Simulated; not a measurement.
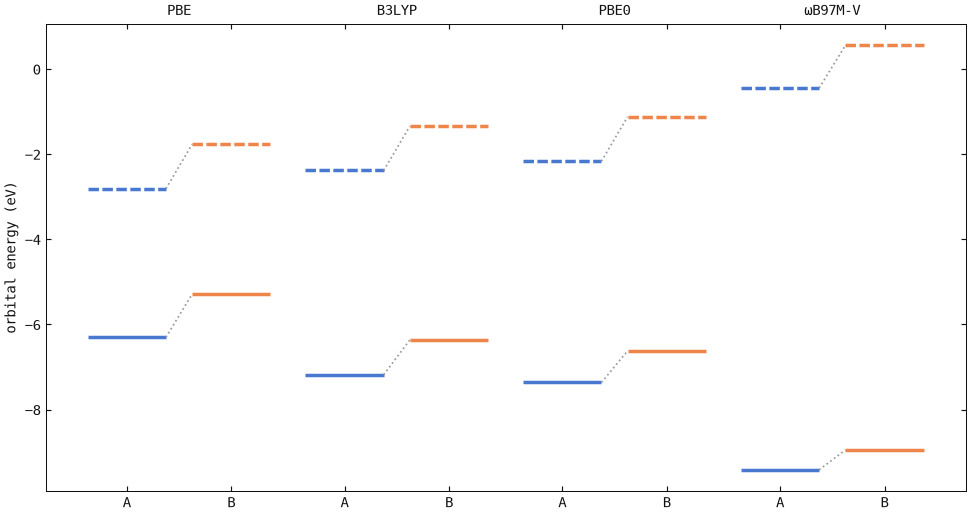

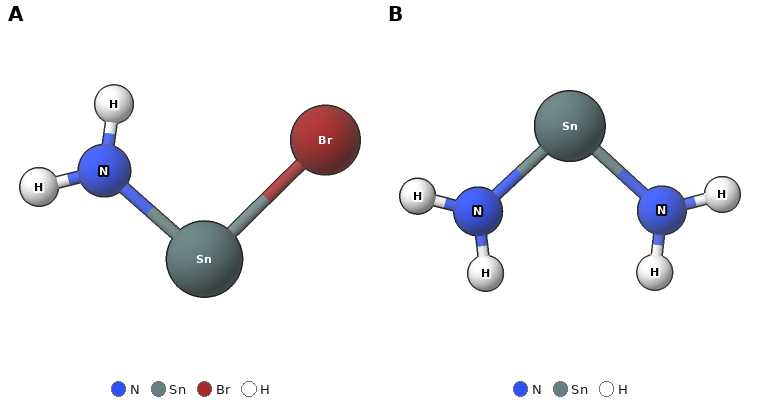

One change: A, SnNH₂Br (SMILES [NH2][Sn][Br]), becomes B, SnN₂H₄ (SMILES [NH2][Sn][NH2]). Br on Sn is replaced by NH₂. HOMO (solid) and LUMO (dashed) computed in def2-TZVPP at PBE0-D4/def2-TZVP geometries, both minima by their frequencies, gas phase. Empty levels above zero depend strongly on the basis.

**What does the change do to HOMO and LUMO?**

PBE: the HOMO rises by 1.01 eV, the LUMO rises by 1.04 eV, and the separation goes from 3.49 to 3.52 eV. B3LYP: the HOMO rises by 0.82 eV, the LUMO rises by 1.04 eV, and the separation goes from 4.80 to 5.02 eV. PBE0: the HOMO rises by 0.74 eV, the LUMO rises by 1.04 eV, and the separation goes from 5.20 to 5.50 eV. ωB97M-V: the HOMO rises by 0.46 eV, the LUMO rises by 1.00 eV, and the separation goes from 8.97 to 9.51 eV.

**Do the functionals agree on the effect?**

They agree on the direction for both levels; the HOMO shift lies between 0.46 and 1.01 eV and the LUMO shift between 1.00 and 1.04 eV, while the separations themselves differ by up to 6.0 eV between functionals.

Known limits of this run: core potentials past krypton; spin-orbit coupling is left out, and with Sn it can shift these values.
